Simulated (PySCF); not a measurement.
## Run report: C$_{5}$H$_{5}$F$_{3}$O, NMR shielding calculation

- system: C$_{5}$H$_{5}$F$_{3}$O, SMILES O=C=CC[C@@H](F)C(F)F
- method: GIAO PBE0/pcSseg-1 NMR shielding, non-relativistic, gas phase (PySCF 2.14.0)

The geometry comes from this level: GFN2-xTB. Figures and captions count atoms from 1; the log counts them from 0 in places.

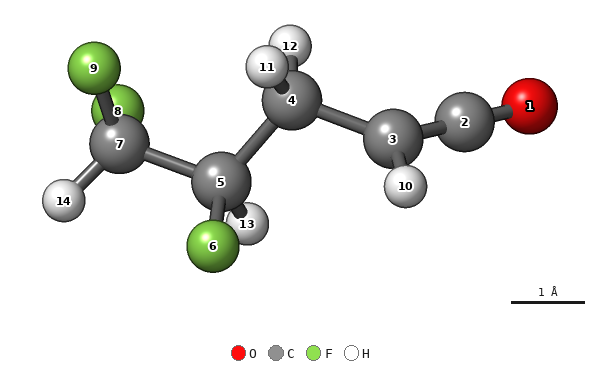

*The structure as given in the input (ball-and-stick view, seen at a tilt; atoms are numbered from 1 in the order of the input).*

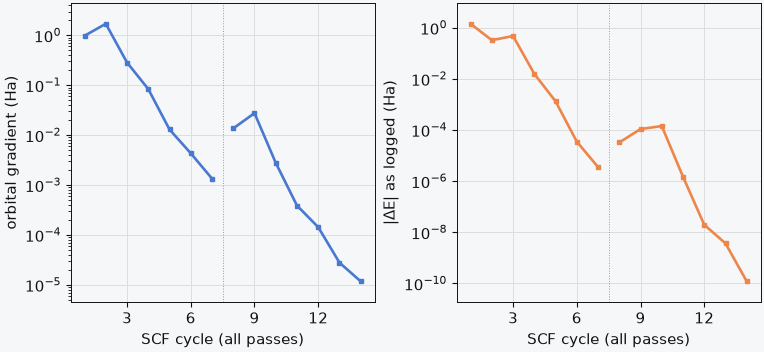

*Convergence of the self-consistent field: orbital gradient and size of the energy change against the SCF cycle. The dotted line marks the change from a coarse to the final integration grid.*

The first 7 cycles use a coarse grid, the final grid takes over at cycle 8, and the field converges after 14 cycles in all.

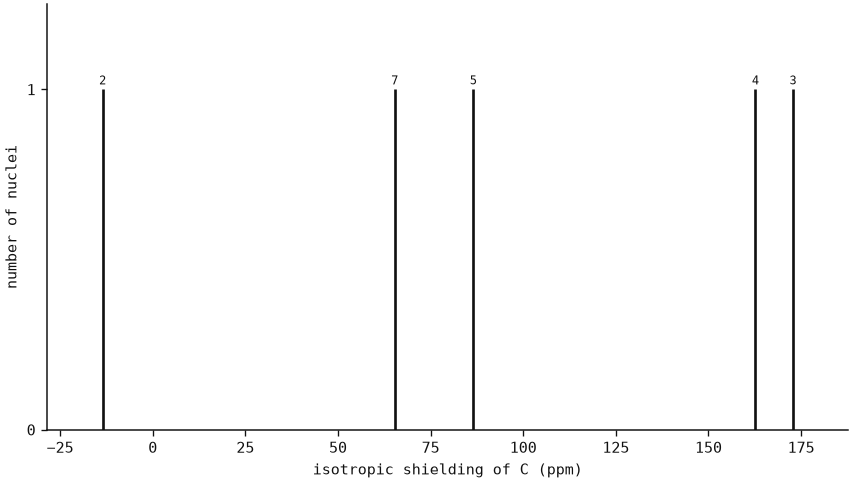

*Isotropic shieldings of the carbon nuclei in this fixed geometry, labelled by atom number; shielding grows to the right, so chemical shift grows to the left.*

The least shielded is C2 (−13.6 ppm), the most shielded C3 (172.8 ppm).

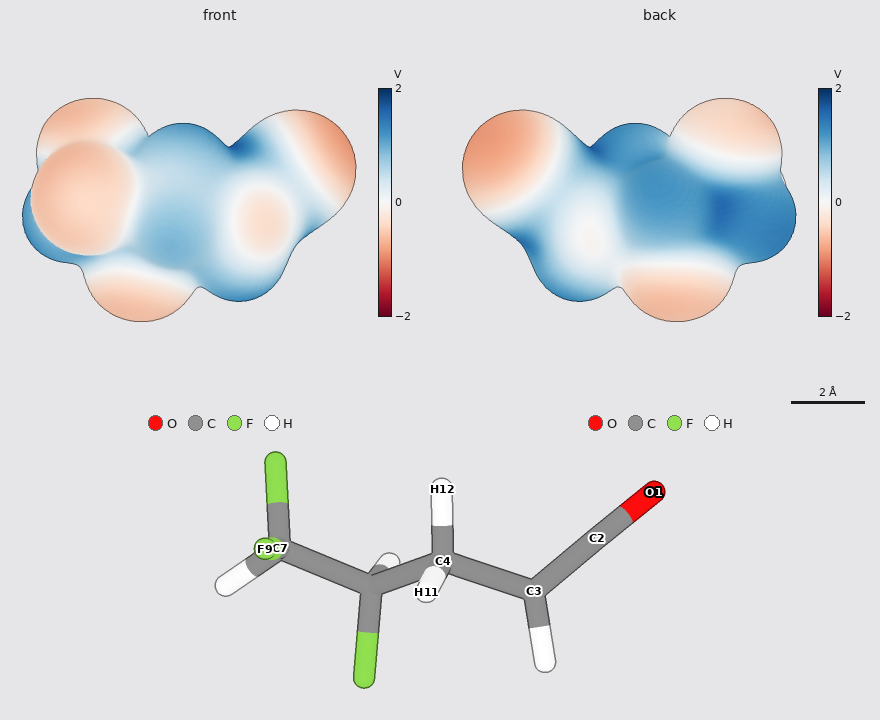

*The molecular electrostatic potential painted on the density surface at 0.002 e/bohr³, seen face on and from behind; the colour scale runs from red (negative) to blue (positive). The bare structure is drawn below in the same view.*

A positive charge is drawn to the negative regions and a negative charge to the positive ones.

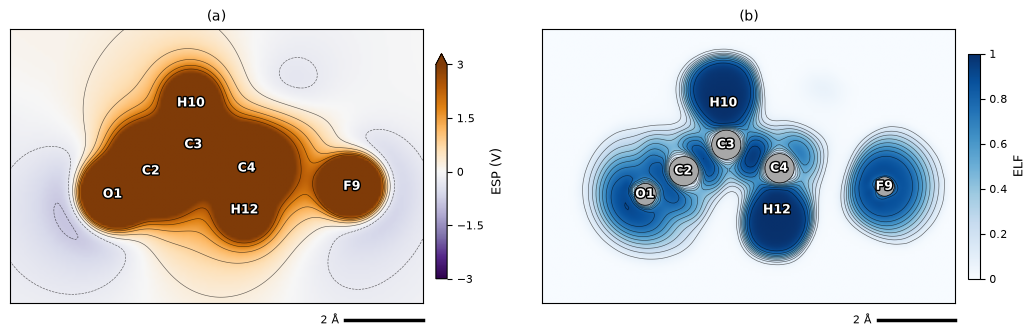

*(a) electrostatic potential; (b) electron localisation function on the plane of atoms C4, C3 and H10. Grey discs, where drawn, cover atomic cores.*

The plane passes through O, C, F and H nuclei. C–O (1.16 Å): the ELF peaks at about 0.85 between the atoms; a double or triple bond. C–C (1.29 Å): the ELF peaks at about 0.90 between the atoms (a multiple bond by its length, whose ELF region spreads away from the axis).

The input and output of the run follow.

**Input**
```
{"job": {"kind": "nmr", "xc": "PBE0", "basis": "pcSseg-1"}, "charge": 0, "multiplicity": 1}
O      3.120130     1.390019    -1.666140
C      2.494413     0.837984    -0.857410
C      1.818088     0.230371     0.062991
C      0.369296     0.498616     0.371261
C     -0.509869    -0.680728    -0.052178
F     -0.210118    -1.793036     0.700634
C     -2.007366    -0.387840     0.117510
F     -2.446607     0.339214    -0.935008
F     -2.256509     0.350672     1.219789
H      2.299946    -0.556804     0.620382
H      0.244036     0.651630     1.445679
H      0.022737     1.387955    -0.155612
H     -0.334337    -0.958243    -1.099779
H     -2.604518    -1.310282     0.180823
```

The first line tells a small driver script what to run in PySCF; the rest is the geometry in Å.

Launch command:
```bash
OMP_NUM_THREADS=1 python <driver script> task.json out
```

**What the program printed**
```
coarse grid: 12880 points
cycle   1  E = -567.3635196291  dE =  1.430e+00  |g| = 9.811e-01  |ddm| = 3.374e+00
cycle   2  E = -567.0371395260  dE =  3.264e-01  |g| = 1.708e+00  |ddm| = 1.591e+00
cycle   3  E = -567.5124207282  dE = -4.753e-01  |g| = 2.859e-01  |ddm| = 1.132e+00
cycle   4  E = -567.5281866548  dE = -1.577e-02  |g| = 8.405e-02  |ddm| = 2.350e-01
cycle   5  E = -567.5295173949  dE = -1.331e-03  |g| = 1.303e-02  |ddm| = 6.200e-02
cycle   6  E = -567.5295525588  dE = -3.516e-05  |g| = 4.343e-03  |ddm| = 1.460e-02
cycle   7  E = -567.5295561174  dE = -3.559e-06  |g| = 1.350e-03  |ddm| = 3.784e-03
final grid: 128920 points
cycle   8  E = -567.6151907476  dE = -3.254e-05  |g| = 1.368e-02  |ddm| = 2.604e-02
cycle   9  E = -567.6150815095  dE =  1.092e-04  |g| = 2.767e-02  |ddm| = 2.463e-02
cycle  10  E = -567.6152245501  dE = -1.430e-04  |g| = 2.796e-03  |ddm| = 1.772e-02
cycle  11  E = -567.6152260337  dE = -1.484e-06  |g| = 3.888e-04  |ddm| = 1.936e-03
cycle  12  E = -567.6152260533  dE = -1.966e-08  |g| = 1.437e-04  |ddm| = 3.635e-04
cycle  13  E = -567.6152260570  dE = -3.682e-09  |g| = 2.795e-05  |ddm| = 1.047e-04
cycle  14  E = -567.6152260571  dE = -1.204e-10  |g| = 1.178e-05  |ddm| = 2.452e-05
converged SCF energy = -567.6152260571

GIAO shielding tensors (ppm)
atom      isotropic    diamagn.    paramagn.     s11        s22        s33       span
  0 O      -44.129     400.629    -444.758   -219.787    -71.184    158.585    378.372
  1 C      -13.551     258.886    -272.436   -101.204    -53.875    114.426    215.630
  2 C      172.790     256.743     -83.953    139.117    174.995    204.257     65.140
  3 C      162.656     245.918     -83.262    155.284    156.575    176.110     20.826
  4 C       86.515     246.205    -159.690     67.386     81.565    110.593     43.208
  5 F      397.890     474.127     -76.237    373.460    388.498    431.711     58.251
  6 C       65.288     236.861    -171.573     53.025     67.218     75.623     22.598
  7 F      319.830     472.843    -153.013    210.681    333.863    414.947    204.266
  8 F      327.362     473.790    -146.427    233.812    343.800    404.475    170.662
  9 H       28.507      28.487       0.020     23.403     28.478     33.640     10.238
 10 H       28.955      29.694      -0.739     22.646     29.520     34.698     12.052
 11 H       29.434      31.097      -1.663     23.855     30.227     34.220     10.365
 12 H       27.102      30.938      -3.836     25.018     26.661     29.626      4.607
 13 H       25.292      26.462      -1.170     23.168     23.993     28.713      5.545
```

**Results in brief**

- outcome: converged
- total energy: −567.615226 hartree
- HOMO: −7.06 eV
- LUMO: −1.19 eV
- dipole moment: 1.06 D
- isotropic shielding, O: −44.1 ppm
- isotropic shielding, C: −13.6 to 172.8 ppm
- isotropic shielding, F: 319.8 to 397.9 ppm
- isotropic shielding, H: 25.3 to 29.4 ppm
- hardware: 1 CPU thread, shared host
- wall time: 54 s
- peak memory: 0.8 GiB

Hardware: one thread of Arm Neoverse N1. The machine was shared with other jobs.
